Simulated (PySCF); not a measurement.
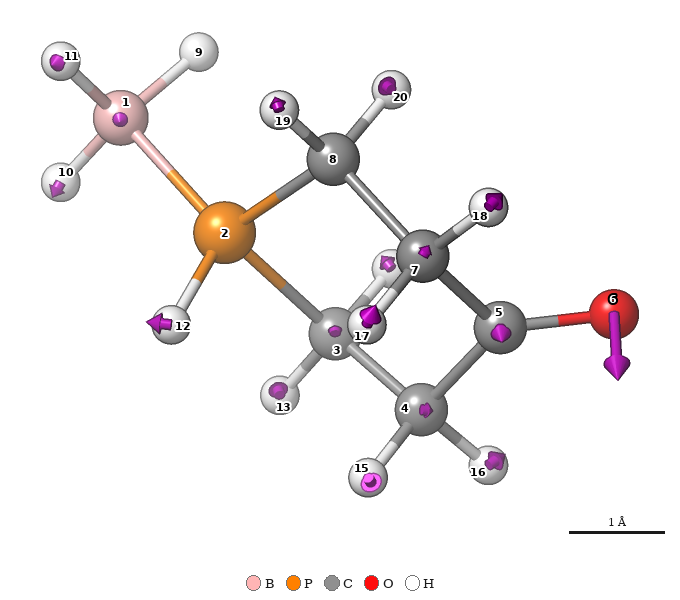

A relaxation of C$_{5}$H$_{12}$BOP. The starting structure is drawn; purple arrows show the displacements, magnified 3 times. The two geometries are superimposed by the best rigid fit.

Style: ball-and-stick. Shown from a free direction.

The start comes from GFN2-xTB. Its atoms were then displaced at random by about 0.01 Å.

All numbers below come from PySCF 2.14.0, density-fitted response routines, PBE0-D3(BJ)/def2-SVP geometry optimisation, gas phase. 

What happened in the run?

Answer. Over 5 geometry steps the energy falls by 4.60 kcal/mol. The atom that moves furthest after the best rigid fit is the O atom (0.31 Å). Largest moves by element: O 0.31 Å, H 0.10 Å, C 0.08 Å, B 0.05 Å, P 0.01 Å. Among the contacts that change: B–H 1.162 → 1.222 Å, C–C 1.479 → 1.529 Å, H–P 1.388 → 1.422 Å, B–P 1.934 → 1.906 Å. Among the angles between lasting bonds that change: B–P–H 121.7° → 116.7°, P–C–H 108.6° → 105.4°, C–P–H 98.9° → 102.0°.

Time and hardware: the PBE0-D3(BJ)/def2-SVP geometry optimisation behind this (20 atoms in its input) took 1.7 min on one thread of Arm Neoverse V2, with a peak memory of 0.78 GiB. The host was shared with other jobs.
